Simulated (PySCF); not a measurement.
**Atomic calculation, with input and output: Rh**

Rh, configuration 1s2 2s2 2p6 3s2 3p6 3d10 4s2 4p6 4d8 5p1, multiplicity 4. Computed at this level: unrestricted PBE, aug-cc-pVTZ-PP with ECP28, scalar-relativistic core potential (PySCF).

Input:
```python
from pyscf import gto, scf, dft, mp, cc
mol = gto.M(atom="Rh 0 0 0", charge=0, spin=3, symmetry="D2h",
            basis="aug-cc-pVTZ-PP",
            ecp="aug-cc-pVTZ-PP")
mf = dft.UKS(mol, xc="PBE")
mf.irrep_nelec = {'Ag': (3, 1), 'B1g': (1, 1), 'B2g': (1, 1), 'B3g': (1, 1), 'B1u': (1, 1), 'B2u': (2, 1), 'B3u': (1, 1)}
mf.kernel()
```

The script is an equivalent of what the driver set up; the driver started from orbitals of its own, so the log can be shorter than this script's would be, and it computed the properties (radii, ⟨L²⟩, response) afterwards. It held the occupations shell by shell, which the script's counts by irreducible representation don't always enforce.

Hardware: 1 CPU thread, shared host.

The program's output (extracts):
```
damping factor = 0
level_shift factor = 0
DIIS = <class 'pyscf.scf.diis.CDIIS'>
diis_start_cycle = 1
diis_space = 10
diis_damp = 0
SCF conv_tol = 1e-09
SCF conv_tol_grad = None
number electrons alpha = 10  beta = 7
XC functionals = PBE
    J. P. Perdew, K. Burke, and M. Ernzerhof.,  Phys. Rev. Lett. 77, 3865 (1996)
    J. P. Perdew, K. Burke, and M. Ernzerhof.,  Phys. Rev. Lett. 78, 1396 (1997)
    J. P. Perdew, K. Burke, and M. Ernzerhof.,  Phys. Rev. Lett. 77, 3865 (1996)
    J. P. Perdew, K. Burke, and M. Ernzerhof.,  Phys. Rev. Lett. 78, 1396 (1997)
cycle= 1 E= -110.004917221497  delta_E= -0.00909  |g|= 0.094  |ddm|= 0.299
cycle= 2 E= -110.00056334107  delta_E= 0.00435  |g|= 0.154  |ddm|= 0.196
cycle= 3 E= -110.00797264025  delta_E= -0.00741  |g|= 0.0035  |ddm|= 0.0866
cycle= 4 E= -110.007978974503  delta_E= -6.33e-06  |g|= 0.00103  |ddm|= 0.0141
cycle= 5 E= -110.007979447935  delta_E= -4.73e-07  |g|= 5.22e-05  |ddm|= 0.00332
cycle= 6 E= -110.007979449387  delta_E= -1.45e-09  |g|= 7.94e-06  |ddm|= 0.000156
cycle= 7 E= -110.007979449414  delta_E= -2.63e-11  |g|= 8.42e-07  |ddm|= 1.07e-05
converged SCF energy = -110.007979449414  <S^2> = 3.7506613  2S+1 = 4.0003306
```

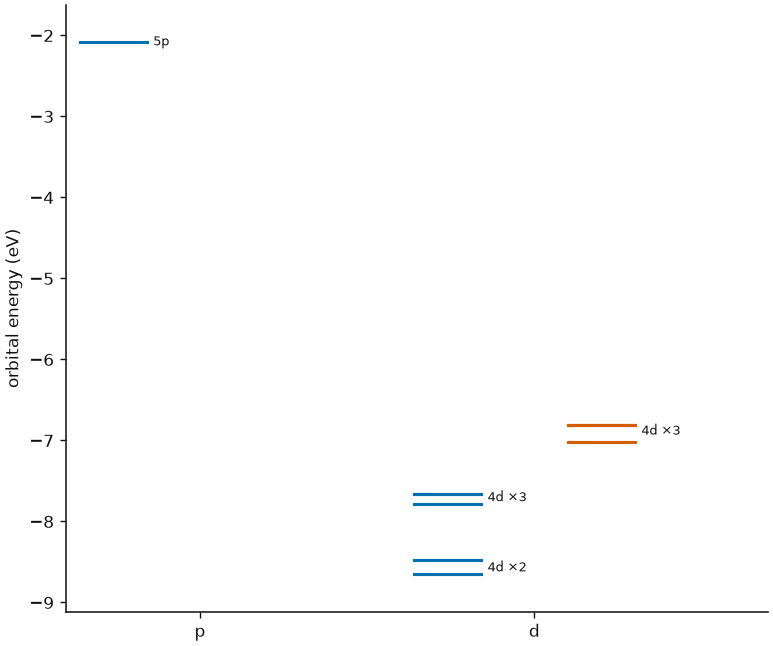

*Orbital energies of the mean field, from the top down to −8.65 eV, by angular momentum, α spin at the left of each column and β at the right; ×n counts the orbitals under one label. Empty levels that the record names by l alone aren't drawn.*

The highest filled orbital is 5p α at −2.08 eV, the lowest empty one d β at −6.12 eV.

Summary:

| quantity | value |
| --- | --- |
| outcome | converged |
| total energy (valence electrons, under a core potential) | −110.007979 hartree |
| ⟨S²⟩ | 3.751 |
| ⟨L²⟩ | 14.02 |
| SCF iterations | 7 |
| CPU time | 2.8 s (integrals apart) |

Notes:

The driver held the occupations shell by shell, and empty s levels lie below the filled 5p. This is not the ground configuration of the species. ⟨L²⟩ departs from that of the intended term, so the determinant mixes terms.
